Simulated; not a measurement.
CH$_{7}$F$_{2}$OSi$_{2}$···ClFH

```xyz
16

Si   -0.4985    0.7285    0.5534
O     0.5199   -0.0190   -0.6283
Si    0.1977    0.0494   -2.3189
F    -1.5478    1.1655   -0.6120
F     0.0153    2.1634    0.9636
C    -1.5478   -0.3001    1.6563
H     2.2465   -0.7293    1.0576
Cl    1.4313   -0.0164    2.2141
H     1.4666   -0.5353   -0.3634
F     2.4961   -1.0830    0.0435
H     0.1708    1.4574   -2.7510
H     1.3665   -0.6668   -2.8743
H    -1.0548   -0.6767   -2.5953
H    -1.2214   -1.3401    1.6270
H    -1.4505    0.0373    2.6885
H    -2.5900   -0.2349    1.3392
```

A transition-state structure; geometry: PBE0-D4/def2-TZVP.

Theory: RKS PBE0-D4/def2-TZVPP.

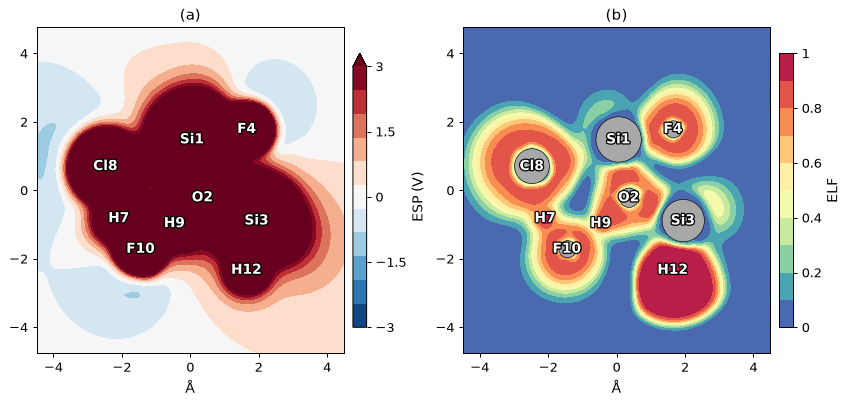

Figure 1. (a) molecular electrostatic potential; (b) electron localisation function on the plane of atoms O2, Si1 and F4. Grey discs cover the atomic cores in the ELF map.

> What do the fields say about this system?

The plane passes through Si, O, F, H and Cl nuclei.
F10···H9 (1.24 Å): the ELF peaks at about 0.85 between the atoms.
Si–O (1.72 Å): the ELF peaks at about 0.90 between the atoms; a shared but strongly polarised pair.
Si–F (1.63 Å): the ELF peaks at about 0.85 in the valence shell of F, 0.6 Å from its nucleus, and is about 0.55 at the midpoint.
F–H (1.10 Å): the ELF climbs to about 0.90 towards the hydrogen, as it does in any bond to H.
The ELF also peaks beside F10, Cl8 and F4, away from the bonds: lone-pair regions.
Outside the dense part of the complex the potential is most negative (−0.9 V) near Cl8.

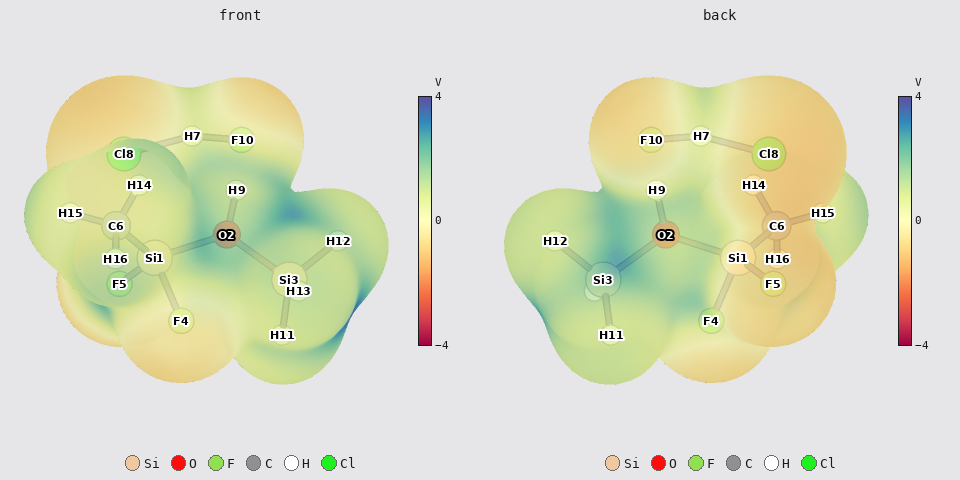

Figure 2. The molecular electrostatic potential painted on the density surface at 0.004 e/bohr³, seen from the front and from behind; red is negative and blue positive.

> Where is the surface potential most negative and most positive?

The most negative region (about −1.2 V) lies over Cl8, the most positive (about +3.2 V) over Si3.

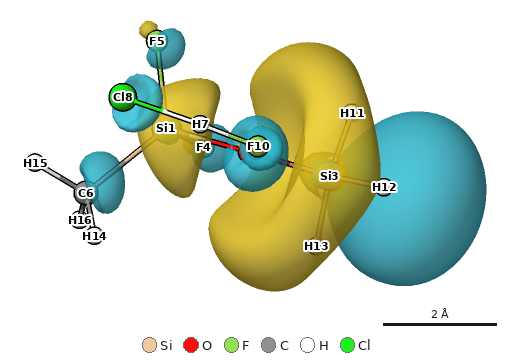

Figure 3. The LUMO at ±0.08 Å⁻³ᐟ² (yellow and cyan are the two phases), seen from one side.

> Describe this orbital and give its energy.

It lies mainly on Si3 (about 55 %), O2 (about 10 %), H13 (about 5 %), H11 (about 5 %), Si1 (about 5 %) and H12 (about 5 %). Its energy is −0.79 eV.

Run time: the PBE0-D4/def2-TZVPP run behind this (16 atoms in its input) took 4.7 s (wall time) on one NVIDIA H100 GPU, with 4 threads of AMD EPYC 7R13. Command: `dft run in.yaml --threads 4 --pin off --events-out ev --progress --plain --max-ram 66560MiB --backend cuda --devices 0, --max-vram 37GiB`. The host and GPU were shared, and the program was a development build.
